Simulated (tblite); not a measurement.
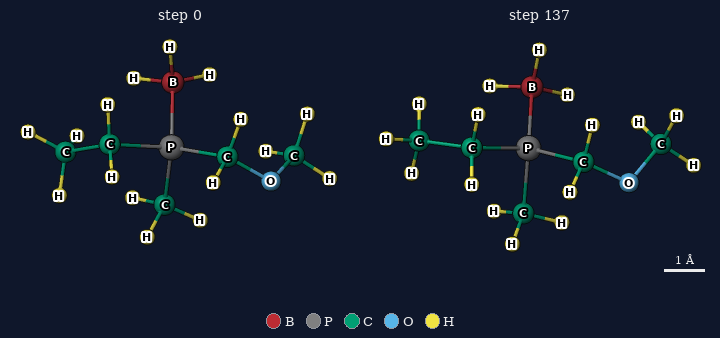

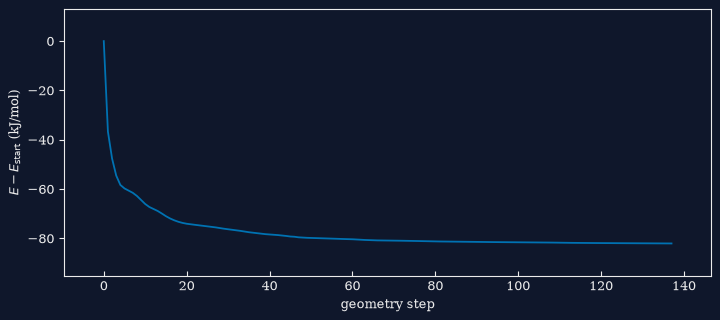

First and last geometry of a relaxation of C₅H₁₆BOP, with the history of the run. The picture is a ball-and-stick view, seen at a tilt.

These are results of GFN2-xTB geometry optimisation, gas phase in tblite, not measurements. 

Q: What do the curves and the structures tell?

A: It converged. The atom that moves furthest after the best rigid fit is an H atom (1.14 Å). By element the largest moves are H 1.14 Å, B 0.48 Å, C 0.44 Å, P 0.26 Å, O 0.18 Å. Among the contacts that change: C–P 1.798 → 1.877 Å, C–P 1.784 → 1.833 Å, C–H 1.132 → 1.089 Å, B–P 1.890 → 1.933 Å. Bond angles that change, for instance: C–P–C 110.4° → 98.9°, B–P–C 104.1° → 114.6°, P–B–H 116.3° → 106.8°. Among other motions, groups turn about C–C by about 25°, C–O by about 20°. After 137 geometry steps the energy has fallen by 82.0 kJ/mol. Cost: 0.98 s on 1 thread of Arm Neoverse V2, with other jobs on the host.
